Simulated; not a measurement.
# Geometry relaxation of WCl₄O (charge −1)

- system: WCl₄O, charge −1, multiplicity 2
- method: PBE0/def2-SVP, UKS, core potentials def2-SVP

The geometry comes from this level: PBE0-D4/def2-TZVP. Figures and captions count atoms from 1; the log counts them from 0 in places.

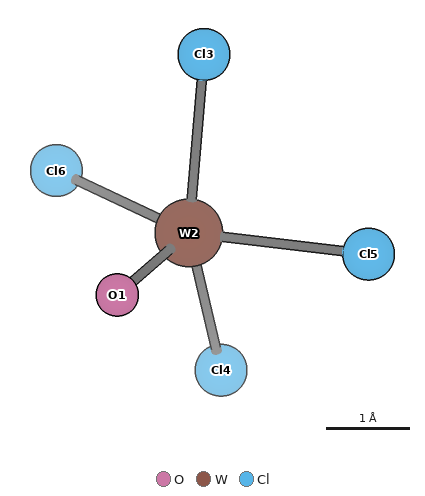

Figure 1. The starting structure (ball-and-stick view, seen at a tilt; atoms are numbered from 1 in the order of the input). Sticks mark near contacts. Bond lengths as drawn: Cl–W 2.29 Å and O–W 1.67 Å.

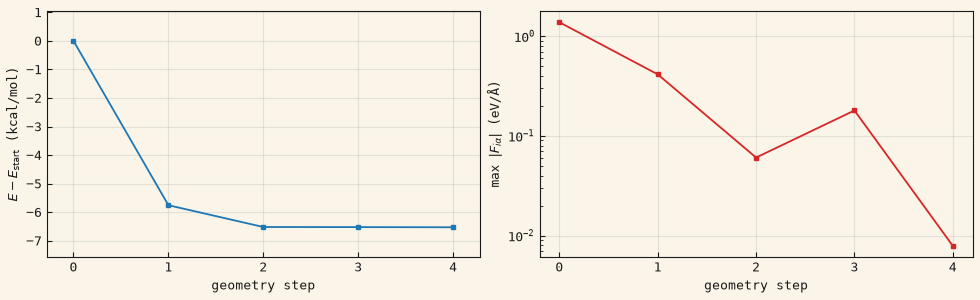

Figure 2. Progress of the relaxation, step by step (the first geometry is step 0 here and step 1 in the log).

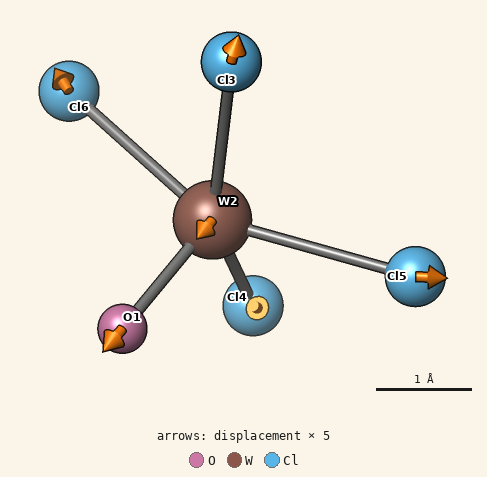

Figure 3. The starting structure with the displacements as orange arrows, magnified 5 times (ball-and-stick view, seen at a tilt). The two geometries are laid on each other by the best rigid fit. Over 4 geometry steps the energy falls by 6.53 kcal/mol. The largest force component goes from 1.4 to 0.0079 eV/Å. The atom that moves furthest after the best rigid fit is O1 (0.075 Å). Largest moves by element: O 0.075 Å, Cl 0.071 Å, W 0.061 Å. Distances before and after: W2–Cl3 2.287 → 2.371 Å, O1–W2 1.668 → 1.681 Å. Among the angles that change: Cl3–W2–Cl4 152.1° → 148.4°. (Atoms are counted from 1 in the order of the input.)

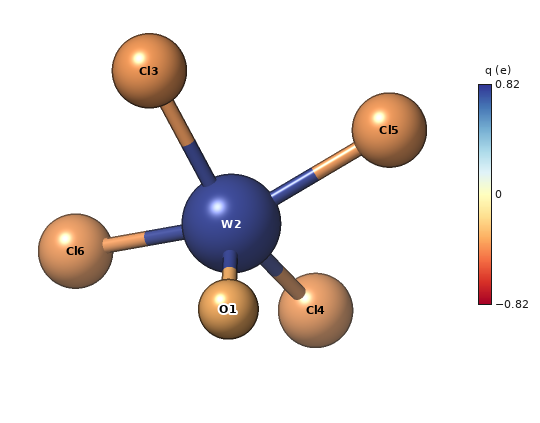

Figure 4. Mulliken charges, as the colour of each atom (ball-and-stick view, seen at a tilt; atoms are numbered from 1 in the order of the input; Mulliken charges depend strongly on the basis). By element: O −0.30, W +0.78 and Cl −0.37 e.

The input that produced these results follows, with the program's output.

**Input**
```yaml
crystal:
  periodic: [false, false, false]
  atoms:
    - symbol: O
      position_ang: [-0.010050, -1.747150, 0.186510]
    - symbol: W
      position_ang: [-0.000510, -0.089070, 0.009510]
    - symbol: Cl
      position_ang: [1.915280, 0.567920, 1.072290]
    - symbol: Cl
      position_ang: [-1.910010, 0.350500, -1.170330]
    - symbol: Cl
      position_ang: [1.129180, 0.249450, -1.950250]
    - symbol: Cl
      position_ang: [-1.123900, 0.668360, 1.852270]
basis:
  gaussian: {orbitals: def2-SVP}
total_charge: -1
magnetization: {spin_polarized: true, initial_magnetization: 1}
hamiltonian: {xc: {name: PBE0}}
relax: {}
```

Launched with:
```bash
dft run input.yaml --threads 8 --pin off --max-ram 17400MiB --events-out events.jsonl --progress --plain --runs-dir runs
```

**Output**
```
The last accepted step is kept in runs//last_step.txt (removed where the run ends without a failure and the disk answers)
Functional definition: PBE0
  name "PBE0"
  parameter a = 0.25
  parameter kappa = 0.804
  parameter beta = 0.06672455060314922
  exchange = (1 - a)*pbe_x(kappa = kappa, mu = beta*pi^2/3) + a*exact_x
  correlation = pbe_c(beta = beta)
1178 factors; integrals over basis functions are off by at most 1.9e-4 eV
mean field evaluation 1: about -53930.9864 eV, gradient 3.8e1 eV
mean field evaluation 2: about -53842.5847 eV, gradient 1.5e2 eV
mean field evaluation 4: about -53936.2291 eV, gradient 9.8e0 eV
mean field evaluation 8: about -53936.7731 eV, gradient 1.2e-1 eV
mean field evaluation 16: about -53936.7733 eV, gradient 2.1e-4 eV
mean field -53936.77328206 eV, -1982.1398584578 hartree, gradient 8.1e-5 eV, S^2 0.754724; 0 other end points of the search recorded, 0 dependent functions left out
the calculation of the forces begins
reference -53936.77333130 eV, -1982.1398602673 hartree; 46, 45 occupied and 72, 73 virtual orbitals, 1178 factors
relax step   1: F+E_penalty+E_count = -53936.77328206 eV  Δ(F+E_penalty+E_count) = +0.000e0 eV  max|allowed force component| = 1.381e0 eV/Å  Δτ_max = 0.0000 Å  (33 SCF iters, accepted)
these checks for a lower state are left out or cut short: starts, cluster_reference, orbital_swaps, neighbouring_geometries, increment
1178 factors; integrals over basis functions are off by at most 2.1e-4 eV
mean field -53937.02296003 eV, -1982.1490339538 hartree, gradient 2.6e-5 eV, S^2 0.756178; 0 other end points of the search recorded, 0 dependent functions left out
the calculation of the forces begins
reference -53937.02300888 eV, -1982.1490357492 hartree; 46, 45 occupied and 72, 73 virtual orbitals, 1178 factors
relax step   2: F+E_penalty+E_count = -53937.02296003 eV  Δ(F+E_penalty+E_count) = -2.497e-1 eV  max|allowed force component| = 4.145e-1 eV/Å  Δτ_max = 0.0986 Å  (43 SCF iters, accepted)
these checks for a lower state are left out or cut short: starts, cluster_reference, orbital_swaps, neighbouring_geometries, increment
1178 factors; integrals over basis functions are off by at most 2.0e-4 eV
mean field evaluation 32: about -53937.0560 eV, gradient 8.5e-4 eV
mean field -53937.05603071 eV, -1982.1502492791 hartree, gradient 2.8e-5 eV, S^2 0.755691; 0 other end points of the search recorded, 0 dependent functions left out
the calculation of the forces begins
reference -53937.05607975 eV, -1982.1502510812 hartree; 46, 45 occupied and 72, 73 virtual orbitals, 1178 factors
relax step   3: F+E_penalty+E_count = -53937.05603071 eV  Δ(F+E_penalty+E_count) = -3.307e-2 eV  max|allowed force component| = 6.063e-2 eV/Å  Δτ_max = 0.0324 Å  (37 SCF iters, accepted)
these checks for a lower state are left out or cut short: starts, cluster_reference, orbital_swaps, neighbouring_geometries, increment
1178 factors; integrals over basis functions are off by at most 2.0e-4 eV
mean field -53937.05619098 eV, -1982.1502551686 hartree, gradient 1.9e-5 eV, S^2 0.755786; 0 other end points of the search recorded, 0 dependent functions left out
the calculation of the forces begins
reference -53937.05624003 eV, -1982.1502569712 hartree; 46, 45 occupied and 72, 73 virtual orbitals, 1178 factors
relax step   4: F+E_penalty+E_count = -53937.05619098 eV  Δ(F+E_penalty+E_count) = -1.603e-4 eV  max|allowed force component| = 1.799e-1 eV/Å  Δτ_max = 0.0043 Å  (41 SCF iters, accepted)
these checks for a lower state are left out or cut short: starts, cluster_reference, orbital_swaps, neighbouring_geometries, increment
1178 factors; integrals over basis functions are off by at most 2.0e-4 eV
mean field -53937.05642197 eV, -1982.1502636574 hartree, gradient 1.8e-5 eV, S^2 0.755744; 0 other end points of the search recorded, 0 dependent functions left out
the calculation of the forces begins
reference -53937.05647100 eV, -1982.1502654592 hartree; 46, 45 occupied and 72, 73 virtual orbitals, 1178 factors
relax step   5: F+E_penalty+E_count = -53937.05642197 eV  Δ(F+E_penalty+E_count) = -2.310e-4 eV  max|allowed force component| = 7.879e-3 eV/Å  Δτ_max = 0.0026 Å  (41 SCF iters, accepted)
1178 factors; integrals over basis functions are off by at most 2.0e-4 eV
mean field evaluation 64: about -53937.0564 eV, gradient 3.7e-3 eV
mean field -53937.05642197 eV, -1982.1502636574 hartree, gradient 1.8e-5 eV, S^2 0.755744; 1 other end points of the search recorded, 0 dependent functions left out
the calculation of the forces begins
reference -53937.05647100 eV, -1982.1502654592 hartree; 46, 45 occupied and 72, 73 virtual orbitals, 1178 factors
Total energy: -53937.05647100 eV, -1982.1502654592 hartree
Atom 0 at    -0.010362    -1.821163     0.195012 Å, force    -0.000445     0.007879    -0.003454 eV/Å
Atom 1 at    -0.000900    -0.149971     0.015817 Å, force     0.000984    -0.005638     0.005242 eV/Å
Atom 2 at     1.968540     0.604412     1.099774 Å, force     0.000879    -0.000086     0.000082 eV/Å
Atom 3 at    -1.962891     0.381294    -1.205188 Å, force    -0.001619    -0.001052    -0.000968 eV/Å
Atom 4 at     1.160560     0.277653    -2.006740 Å, force     0.000904    -0.001192    -0.001485 eV/Å
Atom 5 at    -1.154957     0.707784     1.901326 Å, force    -0.000702     0.000091     0.000583 eV/Å
Dipole moment:    -0.000258    -0.031514     0.003038 e Å
```

**Trajectory as extended XYZ (Å, eV, eV/Å), 5 frames, from step=1 to step=5**
```
6
Properties=species:S:1:pos:R:3:forces:R:3 step=1 energy=-53936.77328
O    -0.0100   -1.7471    0.1865   -0.0063  -1.1050   0.1180
W    -0.0005   -0.0891    0.0095   -0.0056  -0.9426   0.1006
Cl    1.9153    0.5679    1.0723    1.3374   0.5878   0.7277
Cl   -1.9100    0.3505   -1.1703   -1.3313   0.4361  -0.8369
Cl    1.1292    0.2495   -1.9503    0.7889   0.3657  -1.3811
Cl   -1.1239    0.6684    1.8523   -0.7830   0.6580   1.2718
6
Properties=species:S:1:pos:R:3:forces:R:3 step=2 energy=-53937.02296
O    -0.0106   -1.8372    0.1961    0.0016   0.2829  -0.0303
W    -0.0009   -0.1635    0.0175    0.0019   0.3272  -0.0348
Cl    1.9927    0.6134    1.1131   -0.4014  -0.1753  -0.2185
Cl   -1.9869    0.3872   -1.2200    0.3997  -0.1298   0.2511
Cl    1.1749    0.2821   -2.0313   -0.2368  -0.1086   0.4145
Cl   -1.1691    0.7179    1.9246    0.2351  -0.1963  -0.3820
6
Properties=species:S:1:pos:R:3:forces:R:3 step=3 energy=-53937.05603
O    -0.0108   -1.8209    0.1939    0.0009  -0.0606   0.0084
W    -0.0008   -0.1504    0.0162   -0.0018   0.0154  -0.0047
Cl    1.9656    0.6047    1.0981    0.0461   0.0133   0.0259
Cl   -1.9598    0.3812   -1.2032   -0.0454   0.0093  -0.0278
Cl    1.1589    0.2777   -2.0035    0.0271   0.0066  -0.0464
Cl   -1.1531    0.7078    1.8985   -0.0268   0.0160   0.0445
6
Properties=species:S:1:pos:R:3:forces:R:3 step=4 energy=-53937.05619
O    -0.0104   -1.8210    0.1942    0.0005   0.1555  -0.0160
W    -0.0009   -0.1474    0.0157    0.0011  -0.1799   0.0209
Cl    1.9691    0.6040    1.1002    0.0003   0.0058  -0.0004
Cl   -1.9635    0.3803   -1.2052   -0.0019   0.0063  -0.0021
Cl    1.1610    0.2766   -2.0070    0.0006   0.0064  -0.0025
Cl   -1.1553    0.7075    1.9020   -0.0006   0.0059   0.0001
6
Properties=species:S:1:pos:R:3:forces:R:3 step=5 energy=-53937.05642
O    -0.0104   -1.8212    0.1950   -0.0004   0.0079  -0.0035
W    -0.0009   -0.1500    0.0158    0.0010  -0.0056   0.0052
Cl    1.9685    0.6044    1.0998    0.0009  -0.0001   0.0001
Cl   -1.9629    0.3813   -1.2052   -0.0016  -0.0011  -0.0010
Cl    1.1606    0.2777   -2.0067    0.0009  -0.0012  -0.0015
Cl   -1.1550    0.7078    1.9013   -0.0007   0.0001   0.0006
```

**Results in brief**

```json
{"quantity": "outcome", "value": "converged"}
{"quantity": "total energy", "value": "−1982.150265 hartree"}
{"quantity": "basis functions", "value": "118"}
{"quantity": "largest force", "value": "0.009 eV/Å"}
{"quantity": "⟨S²⟩", "value": "0.756"}
{"quantity": "SCF solution under orbital rotations", "value": "stable"}
{"quantity": "hardware", "value": "8 threads of Arm Neoverse V2, 24 GiB of memory available, shared host"}
{"quantity": "wall time", "value": "12 s (CPU time 87 s)"}
{"quantity": "peak memory", "value": "0.51 GiB"}
```
